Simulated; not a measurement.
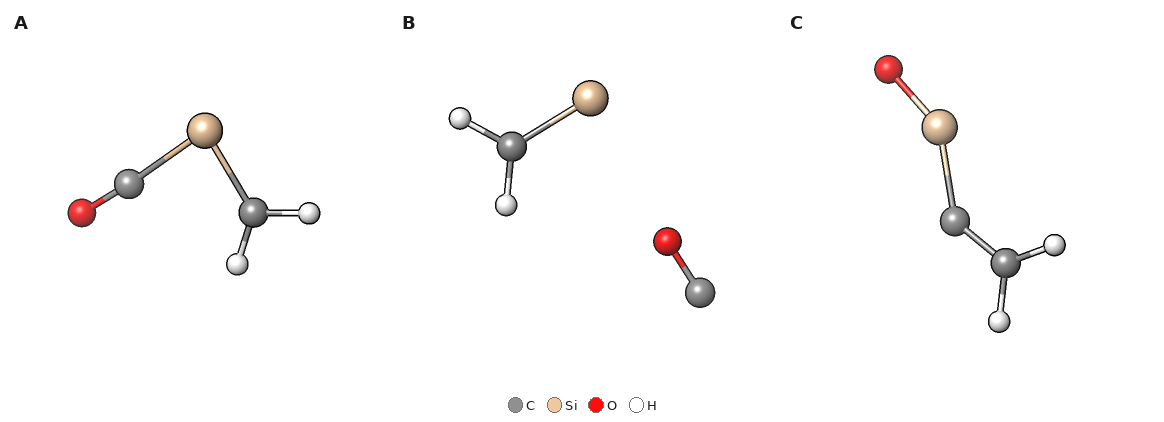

3 stationary structures of one formula. Geometries: PBE0-D4/def2-TZVP. Electronic energies: RHF-CCSD(T) (frozen core)/def2-TZVPP, without zero-point energy. No frequency run is at hand to confirm each as a minimum.

Which is lowest in energy, and by how much?

A is lowest (Cs); B lies 10.0 kcal/mol above it (Cs), C lies 11.5 kcal/mol above it (Cs).

Timing: 3 timed runs behind this (CCSD(T)/def2-TZVPP; inputs of 6 atoms) took 11 to 13 s of wall time each, on 2 threads of Intel Xeon 6975P-C. The hosts were shared, so the times are rough. The program was a development build.
